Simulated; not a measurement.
# Single-point calculation of Au

The run: single-point calculation of Au (slab, 4 atoms in the cell). Method and program: DFT, PBE, plane waves, PAW, no spin polarisation.

Some settings of this run were made unusual or wrong on purpose. Figures and captions count atoms from 1; the log counts them from 0 in places.

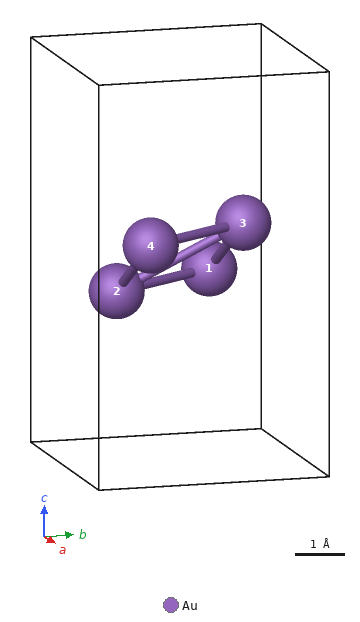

**Figure 1.** The structure (ball-and-stick view of the cell of the calculation, with the vacuum cut short, seen slightly off an axis; atoms are numbered from 1 in the order of the input). An atom can appear more than once, as a periodic image.

Input:
```yaml
crystal:
  lattice:
    - [5.0425732985, 0.0, 0.0]
    - [0.0, 4.9030695506, 0.0]
    - [0.0, 0.0, 17.4557]
  atoms:
    - { symbol: Au, position: [0.083333333, 0.75, 0.458304006] }
    - { symbol: Au, position: [0.416666667, 0.25, 0.458304006] }
    - { symbol: Au, position: [0.583333333, 0.75, 0.541695994] }
    - { symbol: Au, position: [0.916666667, 0.25, 0.541695994] }
kpoints:
  mp_grid: { grid: [1, 1, 1] }
scf:
  occupations: { method: fermi_dirac, width: 0.08 }
  max_iter: 75
hamiltonian:
  xc: pbe
  pseudopotentials: { kind: paw }
output:
  forces: true
  stress: true
  eigenvalues: true
  populations: true
efield:
  axis: 3
  amplitude: 0
  dipole_correction: true
```

Machine: 1 thread of Intel Xeon (Granite Rapids), 32 GiB of memory available, shared host.

Launched with:
```bash
dft run input.yaml --threads 1 --pin off --max-ram 3584MiB --backend cpu --events-out ev --progress --plain --runs-dir out
```

Log:
```
Engine: dft, x86_64-unknown-linux-gnu
Pseudopotentials: kind: paw
Pseudopotential: Au, paw, valence charge 19, recommended cutoff 420 eV (normal), Au.paw
Functional definition: PBE
  parameter kappa = 0.804
  parameter beta = 0.06672455060314922
  exchange = pbe_x(kappa = kappa, mu = beta*pi^2/3)
  correlation = pbe_c(beta = beta)
Crystal: 4 atoms, lattice volume = 431.576 Å³
Basis set: ecut = 420 eV, 8479 PW (Γ), exchange–correlation on 72×72×240 points (8 copies of the dense FFT grid, shifted against one another)
Bands: 46, of which v1, the nominal top of the filled ones, is band 38 counted from 1 (37 counted from 0)
Symmetry: 4 space group operations
k-points: 1
Non-local potential: Au, projectors of the file, l = 0: 3, l = 1: 2, l = 2: 2, l = 3: 1
PAW form: soft (Blöchl's): semilocal exchange-correlation on the pseudo side does not see the compensation charge
PAW one-centre angular grid: Au, 590 points (default); XC on 64 Gauss nodes
Initial density: superposition of atomic densities (neutral atoms: chi_scale 0, normalization atom), corrected by the library's trained network
Initial wavefunctions: pseudopotential atomic-orbital guess
Functional: x = pbe(κ = 0.804, μ = 0.2195149727645171), c = pbe(β = 0.06672455060314922)
SCF iter   1: F=—  HF=-52594.968696 eV  |F-HF|=—  |Δ(HF+E_count)|=         —  Δρ=8.33e-3  dr2=8.13e-1  ethr=1.77e-3  p=0.000 e·Å  D=7.89e-14 V/Å  ΔV_dip=-0.00 eV  dr2_dipole=4.44e-8  V_vac-E_F(+/−)=4.10/4.10 eV  ⟨swp⟩=8.0  Hψ=202  notcnv=0
efield: sawtooth ramp at fractional position 0.9500 (placed from the atoms, in the widest stretch of the axis that holds none; the zero of the levels goes with the place), width 0.1000; the density the first Hamiltonian is built on has a dipole p = 0.000 e·Å; the dipole correction subtracts the counter field D = 7.89e-14 V/Å, which shifts the + side's vacuum level by -0.00 eV against the − side's; the planar-averaged density in the ramp window peaks in size at 1.0e-5 e/Å³
preconditioner: auto → Resta (q_TF=auto, 2.043 Å⁻¹)  ε∞=4.0  [insulator: Δε(μ)=2.717 eV  Ē_g=6.809 eV  σ=0.080 eV  W_gap=1.00  n_scr=66 (ndim 8)  ℏωp=11.9 eV  f_vac=0.721  D(μ)=0.00/eV (n_scr^D=0)  ε∞_Penn≈4.0  vacuum switching on, ρ_ref=3.4e-3 e/Å³]
SCF iter   2: F=—  HF=-52594.776245 eV  |F-HF|=—  |Δ(HF+E_count)|=   1.92e-1  Δρ=4.29e-3  dr2=2.21e-1  ethr=1.07e-3  p=-0.000 e·Å  D=-2.08e-5 V/Å  ΔV_dip=0.00 eV  dr2_dipole=5.01e-8  V_vac-E_F(+/−)=4.43/4.43 eV  ⟨swp⟩=3.0  Hψ=63  notcnv=0
SCF iter   3: F=—  HF=-52594.721246 eV  |F-HF|=—  |Δ(HF+E_count)|=   5.50e-2  Δρ=1.38e-3  dr2=1.43e-2  ethr=2.90e-4  p=0.000 e·Å  D=6.12e-5 V/Å  ΔV_dip=-0.00 eV  dr2_dipole=3.13e-7  V_vac-E_F(+/−)=4.85/4.85 eV  ⟨swp⟩=3.0  Hψ=78  notcnv=0
SCF iter   4: F=—  HF=-52594.721933 eV  |F-HF|=—  |Δ(HF+E_count)|=   6.87e-4  Δρ=1.03e-3  dr2=8.43e-3  ethr=1.88e-5  p=-0.000 e·Å  D=-1.99e-4 V/Å  ΔV_dip=0.00 eV  dr2_dipole=3.34e-6  V_vac-E_F(+/−)=5.01/5.01 eV  ⟨swp⟩=2.0  Hψ=88  notcnv=0
SCF iter   5: F=—  HF=-52594.719548 eV  |F-HF|=—  |Δ(HF+E_count)|=   2.38e-3  Δρ=1.82e-4  dr2=2.65e-4  ethr=1.11e-5  p=0.000 e·Å  D=8.91e-5 V/Å  ΔV_dip=-0.00 eV  dr2_dipole=7.40e-7  V_vac-E_F(+/−)=5.02/5.03 eV  ⟨swp⟩=2.0  Hψ=67  notcnv=0
SCF iter   6: F=—  HF=-52594.719549 eV  |F-HF|=—  |Δ(HF+E_count)|=   4.47e-7  Δρ=8.36e-5  dr2=4.78e-5  ethr=3.49e-7  p=-0.000 e·Å  D=-1.54e-4 V/Å  ΔV_dip=0.00 eV  dr2_dipole=2.34e-6  V_vac-E_F(+/−)=5.05/5.04 eV  ⟨swp⟩=3.0  Hψ=102  notcnv=0
SCF iter   7: F=—  HF=-52594.719678 eV  |F-HF|=—  |Δ(HF+E_count)|=   1.29e-4  Δρ=2.43e-5  dr2=6.20e-6  ethr=6.28e-8  p=0.000 e·Å  D=7.85e-5 V/Å  ΔV_dip=-0.00 eV  dr2_dipole=6.70e-7  V_vac-E_F(+/−)=5.05/5.05 eV  ⟨swp⟩=3.0  Hψ=68  notcnv=0
SCF iter   8: F=—  HF=-52594.719677 eV  |F-HF|=—  |Δ(HF+E_count)|=   6.28e-7  Δρ=1.37e-5  dr2=1.19e-6  ethr=8.16e-9  p=-0.000 e·Å  D=-1.80e-5 V/Å  ΔV_dip=0.00 eV  dr2_dipole=4.83e-8  V_vac-E_F(+/−)=5.05/5.05 eV  ⟨swp⟩=2.0  Hψ=68  notcnv=0
SCF iter   9: F=-52594.719677 eV  HF=-52594.719677 eV  |F-HF|=1.06e-8  |Δ(HF+E_count)|=   3.19e-7  Δρ=2.63e-6  dr2=4.31e-8  ethr=1.32e-10  p=-0.000 e·Å  D=-5.48e-7 V/Å  ΔV_dip=0.00 eV  dr2_dipole=6.40e-11  V_vac-E_F(+/−)=5.05/5.05 eV  ⟨swp⟩=7.0  Hψ=256  notcnv=0
SCF 1 converged in 9 iterations: F = -52594.719677 eV  dr2 = 4.31e-8
  greatest PAW one-centre occupation: 1.000 electrons in one spin orbital (limit 2), on the Au atom at site 1 (counted from 0), in its partial waves of l = 0
```

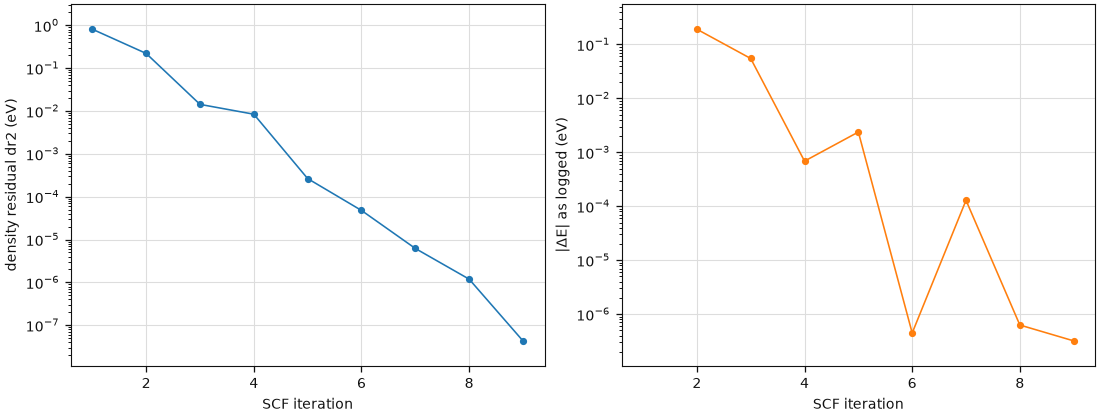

**Figure 2.** Convergence of the self-consistent field: density residual dr2 and size of the energy change against the SCF iteration. The residual falls at every step.

```
SCF converged after 9 iterations
Free energy (F): -52594.719677 eV
Harris-Foulkes:  -52594.719677 eV  (|F-HF|=1.06e-8)
Internal energy: -52594.719675 eV  (E = F + TS)
E sigma→0 (E₀):  -52594.719676 eV
Entropy (-TS):   -0.000002 eV (-0.000 meV/atom)
Fermi energy:    -0.798403 eV
Dipole field:    D = 0.000007 V/Å  (p = 0.000016 e·Å, saw-weighted, corrected)
Work function:   Φ+ = 5.0500 eV   Φ− = 5.0501 eV
Levels:          The Fermi level and band energies are counted from a zero that moves with the ramp; work functions are not
--- Per-component energies (eV) ---
  E_band       = -2449.741775
  E_kinetic    = 2411.618450
  E_local      = -51691.209434  (includes V_loc(G=0)·N_el)
  E_nonlocal   = 301.520684
  E_hartree    = 24534.033892
  E_xc         = -902.163525
  E_vxc        = -1086.790778  (∫ρ·V_xc dr)
  E_paw        = -38830.620993  (= ΣΔE_a)
  E_vpaw       = -1452.987192  (= ΣTr[D̂ρ^β])
  E_aug_tail   = 0.005684  (compensation charges beyond the density's cutoff)
  E_efield     = 0.000000  (sawtooth field / dipole correction)
  E_vefield    = 0.000000  (∫n·V_field dr)
  E_ewald      = 11582.095567
  E_smearing   = -0.000002  (= −TS)
  E_closure    = -0.000000  (closes the sum)
  Σ components = -52594.719677   (vs F -52594.719677, Δ=0.00e0)
--- Forces (eV/Å), atoms counted from 1 ---
  atom   1  Au     0.92892311     0.00000000     0.72084654
  atom   2  Au    -0.92892311    -0.00000000     0.72084654
  atom   3  Au     0.92893910     0.00000000    -0.72085050
  atom   4  Au    -0.92893910     0.00000000    -0.72085050
  max |Σ_I F_I| component: 7.93e-6 eV/Å
--- Stress (GPa, compression-positive) ---
       -3.866830       0.000000       0.000000
        0.000000      -3.588968      -0.000000
        0.000000      -0.000000      -0.779788
  P = ⅓ Tr σ = -2.7452 GPa (-27.452 kbar)
--- Band table (eV) ---
  k-point 0: bands = ["-106.2660", "-106.2610", "-106.2600", "-106.2599", "-57.8625", "-57.8560", "-57.8389", "-57.7944", "-57.7939", "-57.7854", "-57.7671", "-57.7499", "-57.5881", "-57.5631", "-57.5626", "-57.5524", "-8.0247", "-6.3877", "-6.3857", "-6.0383", "-5.9905", "-5.8777", "-5.6138", "-5.2362", "-5.2037", "-4.9675", "-4.8724", "-4.5899", "-4.2851", "-4.1557", "-4.1549", "-4.0713", "-4.0463", "-4.0235", "-3.9935", "-3.9724", "-3.2380", "-1.9809", "0.3875", "0.6370", "1.1714", "1.2389", "2.2604", "4.1474", "4.2814", "5.6650"]
--- Löwdin populations: 4 sites ---
  site symbol       q [e]
     0     Au     18.9192
     1     Au     18.9192
     2     Au     18.9192
     3     Au     18.9192
  spilling = 0.004253 (of n_electrons = 76.000000)
```

What the run reported:

```csv
quantity,value
outcome,converged
electrons treated,76
free energy,−52594.7197 eV
Fermi energy,−0.798 eV
largest force (length of the vector),1.176 eV/Å
wall time,1.8 s
peak memory,0.47 GiB
```

What went wrong:

The input was spoiled on purpose: one k-point for a small cell (`kpoints.mp_grid.grid`). One point cannot sample the zone of a small cell. The run converged all the same; its numbers are those of the faulty input and shouldn't be used.
